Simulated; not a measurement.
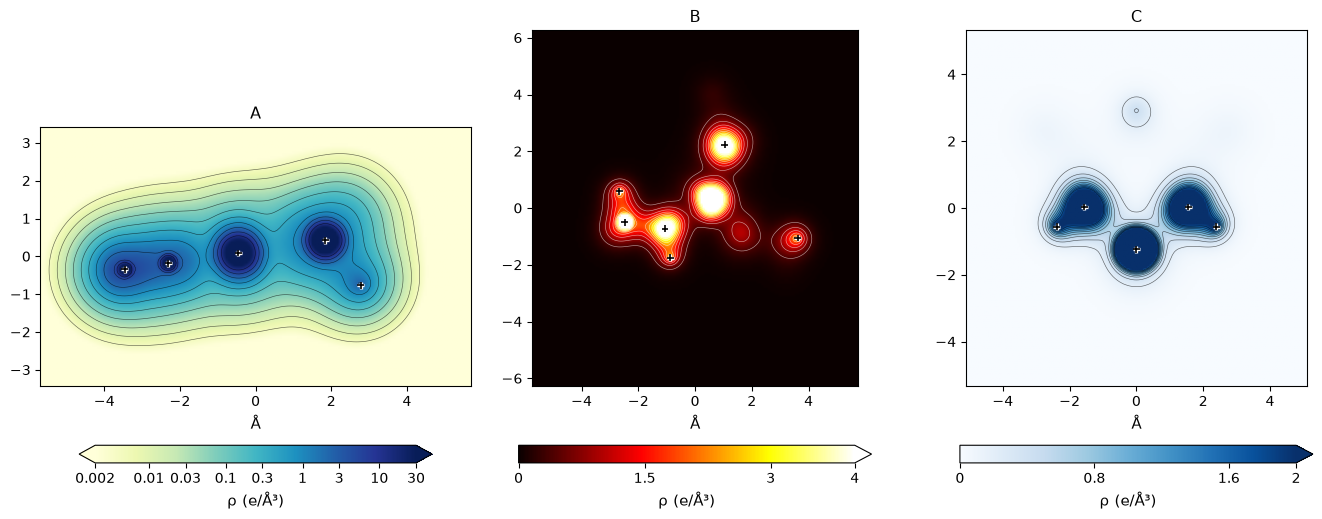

The electron density of 3 systems, each on a plane through atoms (crosses mark nuclei in the plane).

The calculation used RKS PBE0-D4/def2-TZVP.

System 1: CH₃AsCuN (Cu(AsH3)(CN)), the plane of atoms Cu1, As2 and H4. Geometry: B3LYP-D4/def2-SVP.

```yaml
atoms:
  - { symbol: Cu, position_ang: [-0.0008, -0.0090, -0.9488] }
  - { symbol: As, position_ang: [-0.0078, -0.0312, 1.3779] }
  - { symbol: H, position_ang: [0.5415, -1.2225, 2.1322] }
  - { symbol: H, position_ang: [-1.3169, 0.0952, 2.1263] }
  - { symbol: H, position_ang: [0.7526, 1.0453, 2.1215] }
  - { symbol: C, position_ang: [0.0121, 0.0432, -2.8219] }
  - { symbol: N, position_ang: [0.0193, 0.0790, -3.9872] }
```

System 2: Ga₃H₁₂N₃, the plane of atoms N1, Ga4 and N5. Geometry: PBE0-D4/def2-SVP.

```xyz
18

N    -0.0052   -1.7974   -0.2981
Ga   -1.7500   -1.0040    0.3026
N    -1.5542    0.9020   -0.3004
Ga    1.7452   -1.0135    0.2990
N     1.5585    0.8940   -0.3023
Ga    0.0054    2.0187    0.2958
H    -0.0074   -2.7548    0.0626
H    -0.0066   -1.9202   -1.3122
H    -2.8728   -1.6491   -0.6051
H    -1.7724   -1.0155    1.8707
H    -1.6604    0.9614   -1.3147
H    -2.3821    1.3837    0.0592
H     2.8625   -1.6639   -0.6117
H     1.7712   -1.0262    1.8671
H     1.6642    0.9536   -1.3166
H     2.3892    1.3710    0.0571
H     0.0065    2.0501    1.8639
H     0.0083    3.3099   -0.6170
```

System 3: C₄H₁₆N₄Nb (Nb(NHMe)4) (charge −1), the plane of atoms N20, C21 and H24. Geometry: r2SCAN-D4/def2-SVP; core potentials replace the inner electrons of Nb; the highest occupied orbital lies above zero, a sign that basis and functional describe the outermost electron poorly.

```yaml
atoms:
  - { symbol: Nb, position_ang: [-0.0009, -0.0008, 0.0009] }
  - { symbol: N, position_ang: [0.0246, -0.4068, 1.9703] }
  - { symbol: C, position_ang: [0.2668, 0.3178, 3.1890] }
  - { symbol: H, position_ang: [0.1392, -1.4221, 2.1333] }
  - { symbol: H, position_ang: [1.2916, 0.1741, 3.6095] }
  - { symbol: H, position_ang: [0.1476, 1.3996, 3.0010] }
  - { symbol: H, position_ang: [-0.4461, 0.0571, 4.0077] }
  - { symbol: N, position_ang: [1.8590, 0.3877, -0.6579] }
  - { symbol: C, position_ang: [3.0728, -0.3551, -0.8667] }
  - { symbol: H, position_ang: [2.0696, 1.3988, -0.5932] }
  - { symbol: H, position_ang: [3.8268, -0.2356, -0.0514] }
  - { symbol: H, position_ang: [2.8360, -1.4322, -0.9271] }
  - { symbol: H, position_ang: [3.5954, -0.0906, -1.8171] }
  - { symbol: N, position_ang: [-0.7093, 1.6147, -0.9653] }
  - { symbol: C, position_ang: [-1.8509, 2.4831, -0.8595] }
  - { symbol: H, position_ang: [-0.2948, 1.6888, -1.9105] }
  - { symbol: H, position_ang: [-2.6666, 2.2549, -1.5874] }
  - { symbol: H, position_ang: [-2.2887, 2.3899, 0.1503] }
  - { symbol: H, position_ang: [-1.6004, 3.5621, -0.9990] }
  - { symbol: N, position_ang: [-1.1758, -1.5955, -0.3457] }
  - { symbol: C, position_ang: [-1.4879, -2.4448, -1.4636] }
  - { symbol: H, position_ang: [-1.9167, -1.6692, 0.3728] }
  - { symbol: H, position_ang: [-2.4516, -2.1964, -1.9707] }
  - { symbol: H, position_ang: [-0.6934, -2.3528, -2.2253] }
  - { symbol: H, position_ang: [-1.5462, -3.5267, -1.1943] }
```

Which map belongs to which system?

Answer. Panel A is system 1, CH₃AsCuN: the plane holds Cu, As, H, C and N. C–N (1.17 Å): ρ is about 3.7 e/Å³ halfway. Panel B is system 3, C₄H₁₆N₄Nb: the plane holds H, N and C. C–N (1.44 Å): the density is about 2 e/Å³ at the midpoint. Panel C is system 2, Ga₃H₁₂N₃: the plane holds N, Ga and H. Ga–N (2.01 Å): the density is about 0.63 e/Å³ at the midpoint.

Cost: 3 timed runs behind this (PBE0-D4/def2-TZVP single point; inputs of 7 to 25 atoms) took 2.8 to 22 s of wall time each, on 4 threads of Arm Neoverse V2. Launch command of the longest: `dft run in.yaml --threads 4 --pin off --events-out ev --progress --plain --max-ram 4787MiB`. The hosts were shared, so the times are rough. The program was a development build.
